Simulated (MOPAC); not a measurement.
# PM7 run of [C5HF6O2]− (SMILES O=C([CH-]C(=O)C(F)(F)F)C(F)(F)F)

What is the vertical ionisation energy of [C5HF6O2]− at PM7? 

The results are computed with MOPAC 23.2.5.

14 further runs of the same task are left out: 1 that didn't finish, 13 set aside as unsound or not needed.

**1. The system as given**

The species is [C5HF6O2]− (14 atoms), meant as a singlet with charge -1. SMILES: `O=C([CH-]C(=O)C(F)(F)F)C(F)(F)F`. Geometry: optimised at PM7. This is one conformer, not always the lowest.

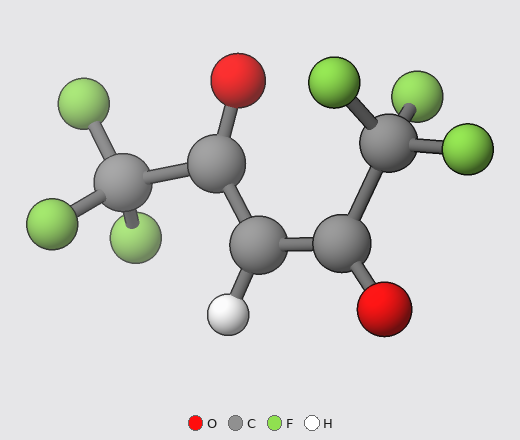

Viewed from a chosen angle; oxygen red, carbon grey, fluorine green, hydrogen white.

**2. The harmonic vibrations at PM7**

c5hf6o2.mop

```
charge=-1 thermo(298,398,100) force pm7 threads=1 aux(precision=6)
C5HF6O2, PM7
O=C([CH-]C(=O)C(F)(F)F)C(F)(F)F
O      0.446287 +1    -0.387561 +1     1.399733 +1
C      0.666301 +1    -0.434476 +1     0.212841 +1
C     -0.028223 +1     0.091614 +1    -0.873805 +1
C     -1.212039 +1     0.826326 +1    -0.749690 +1
O     -1.893677 +1     1.327614 +1    -1.617643 +1
C     -1.775497 +1     1.057047 +1     0.709127 +1
F     -2.909626 +1     1.762761 +1     0.717888 +1
F     -2.090866 +1    -0.054820 +1     1.366524 +1
F     -0.970724 +1     1.742556 +1     1.515544 +1
C      1.982027 +1    -1.241802 +1    -0.164452 +1
F      1.780751 +1    -2.302534 +1    -0.947165 +1
F      2.909026 +1    -0.530181 +1    -0.806862 +1
F      2.628939 +1    -1.737155 +1     0.887969 +1
H      0.336244 +1    -0.055712 +1    -1.882818 +1
```

Started as:

```
mopac c5hf6o2.mop
```

c5hf6o2.out (excerpt; [...] marks lines left out):

```text
MOPAC v23.2.5
PM7 CALCULATION RESULTS
[...]
           Empirical Formula: C5 H O2 F6  =    14 atoms
      MOLECULAR POINT GROUP   :   Cs
[...]
 DIPOLE           X         Y         Z       TOTAL
 POINT-CHG.    -4.824    -5.305     0.041     7.171
 HYBRID        -0.570    -0.469    -0.007     0.738
 SUM           -5.394    -5.773     0.034     7.901
          GRADIENT NORM =   0.16576
[...]
          ZERO POINT ENERGY      40.927 KCAL/MOL
[...]
 FREQUENCY            25.50         C  4 -- C  6         +10.4% (558.8%)      0.0%
[...]
 FREQUENCY            26.85         C 10 -- F 13         +12.3% (500.1%)      0.0%
[...]
 FREQUENCY          1524.99         C  2 -- C  3         +30.6% ( 77.9%)     64.6%
[...]
 FREQUENCY          1839.01         C  4 -- O  5         +35.4% ( 84.5%)     97.9%
[...]
 FREQUENCY          1889.12         O  1 -- C  2         +37.1% ( 83.9%)     96.8%
[...]
 FREQUENCY          2788.93         C  3 -- H 14         +98.1% ( 99.8%)    100.0%
[...]
   TEMP. (K)   PARTITION FUNCTION   H.O.F.    ENTHALPY  HEAT CAPACITY ENTROPY
                                   KCAL/MOL   CAL/MOLE    CAL/K/MOL  CAL/K/MOL
 298.00  VIB.     0.3509D+05                  5913.7363    35.3114    40.6421
         ROT.     0.1594D+07                   888.2803     2.9808    31.3620
         INT.     0.5594D+11                  6802.0166    38.2922    72.0042
         TRA.     0.2880D+28                  1480.4672     4.9680    41.8852
         TOT.                     -451.865    8282.4838    43.2602   113.8894
 298.00  VIB.     0.3509D+05                  5913.7363    35.3114    40.6421
         ROT.     0.1594D+07                   888.2803     2.9808    31.3620
[...]
           FORCE CONSTANT IN CARTESIAN COORDINATES (Millidynes/A)
    ATOM   CHEMICAL       X               Y               Z
   NUMBER   SYMBOL  FORCE CONSTANT  FORCE CONSTANT  FORCE CONSTANT
      1       O       13.704840        1.245907        0.392517
      2       C       15.910621        7.531608        2.693823
      3       C        9.371817       12.189652        2.023665
      4       C        7.701347       15.670879        2.774591
      5       O        5.401595        9.288632        0.363746
      6       C        8.938500       10.415369       10.837806
      7       F        1.073704        8.759090        0.824639
      8       F        2.717502        1.903176        6.218410
      9       F        2.769073        1.882081        6.187933
     10       C       10.538772        8.978501       10.287508
[...]
 * JOB ENDED NORMALLY *
[...]
```

It took 0.61 s on 1 thread of AMD EPYC 7R43 (Zen 3), shared host.

**3. Doublet neutral C5HF6O2: a single-point energy at PM7**

calc.mop

```
PM7 DISP DOUBLET 1SCF AUX(PRECISION=9) THREADS=1
job C5HF6O2

O      0.446287 +1    -0.387561 +1     1.399733 +1
C      0.666301 +1    -0.434476 +1     0.212841 +1
C     -0.028223 +1     0.091614 +1    -0.873805 +1
C     -1.212039 +1     0.826326 +1    -0.749690 +1
O     -1.893677 +1     1.327614 +1    -1.617643 +1
C     -1.775497 +1     1.057047 +1     0.709127 +1
F     -2.909626 +1     1.762761 +1     0.717888 +1
F     -2.090866 +1    -0.054820 +1     1.366524 +1
F     -0.970724 +1     1.742556 +1     1.515544 +1
C      1.982027 +1    -1.241802 +1    -0.164452 +1
F      1.780751 +1    -2.302534 +1    -0.947165 +1
F      2.909026 +1    -0.530181 +1    -0.806862 +1
F      2.628939 +1    -1.737155 +1     0.887969 +1
H      0.336244 +1    -0.055712 +1    -1.882818 +1
```

Started as:

```
mopac calc.mop
```

calc.out (excerpt; [...] marks lines left out):

```text
MOPAC v23.2.5
PM7 CALCULATION RESULTS
[...]
           Empirical Formula: C5 H O2 F6  =    14 atoms
      MOLECULAR POINT GROUP   :   Cs
[...]
     SCF FIELD WAS ACHIEVED
[...]
                              SUM =       -339.87567 KCAL/MOL = FINAL HEAT OF FORMATION
          TOTAL ENERGY            =      -4011.62137 EV
          ELECTRONIC ENERGY       =     -15919.03082 EV
          CORE-CORE REPULSION     =      11907.40945 EV
          COSMO AREA              =        174.45 SQUARE ANGSTROMS
          COSMO VOLUME            =        174.19 CUBIC ANGSTROMS
          IONIZATION POTENTIAL    =         11.820293 EV
          ALPHA SOMO LUMO (EV)    =        -12.049 -1.913
          BETA  SOMO LUMO (EV)    =        -11.820 -4.110
          NO. OF ALPHA ELECTRONS  =         38
          NO. OF BETA  ELECTRONS  =         37
          MOLECULAR WEIGHT        =        207.0521         POINT GROUP:  Cs
[...]
              NET ATOMIC CHARGES AND DIPOLE CONTRIBUTIONS
  ATOM NO.   TYPE          CHARGE      No. of ELECS.   s-Pop       p-Pop
    1          O          -0.202361        6.2024     1.89047     4.31189
    2          C           0.313061        3.6869     1.10701     2.57992
    3          C          -0.193684        4.1937     1.12217     3.07152
    4          C           0.321574        3.6784     1.11081     2.56762
    5          O          -0.230896        6.2309     1.89100     4.33989
    6          C           0.429685        3.5703     1.19845     2.37186
    7          F          -0.176640        7.1766     1.96897     5.20767
    8          F          -0.177194        7.1772     1.96821     5.20898
    9          F          -0.176859        7.1769     1.96822     5.20864
   10          C           0.427104        3.5729     1.20614     2.36676
   11          F          -0.190684        7.1907     1.96849     5.22219
   12          F          -0.190696        7.1907     1.96850     5.22220
[...]
 DIPOLE           X         Y         Z       TOTAL
 POINT-CHG.     0.249     0.070    -2.559     2.572
 HYBRID         0.089    -0.086     0.322     0.345
 SUM            0.338    -0.015    -2.237     2.263
[...]
                    (S**2)  =    0.794862
[...]
 * JOB ENDED NORMALLY *
[...]
```

It took 0.06 s on 1 thread of AMD EPYC 7R43 (Zen 3), shared host.

**4. Results**

At PM7:

| quantity | value |
| --- | --- |
| run 2, PM7: heat of formation | -451.9 kcal/mol |
| run 2, PM7: lowest harmonic wavenumber | 26 cm⁻¹ |
| run 2, PM7: highest harmonic wavenumber | 2789 cm⁻¹ |
| run 2, PM7: zero-point energy | 171.2 kJ/mol |
| doublet neutral C5HF6O2: total energy | -147.42437 Eh |
| doublet neutral C5HF6O2: dipole moment | 2.26 D |
| doublet neutral C5HF6O2: HOMO energy (over α and β) | -11.82 eV |
| doublet neutral C5HF6O2: LUMO energy (over α and β) | -4.11 eV |
| doublet neutral C5HF6O2: dispersion energy | -6.94 kJ/mol |
| doublet neutral C5HF6O2: heat of formation | -339.9 kcal/mol |
| doublet neutral C5HF6O2: ⟨S²⟩ | 0.795 |
| vertical detachment energy (to the doublet neutral) | 4.856 eV |

What this shows: Removing an electron at fixed nuclei costs 4.86 eV (112 kcal/mol). All 36 modes (run 2, PM7) are real, though the softest (26 cm⁻¹) is within numerical noise.
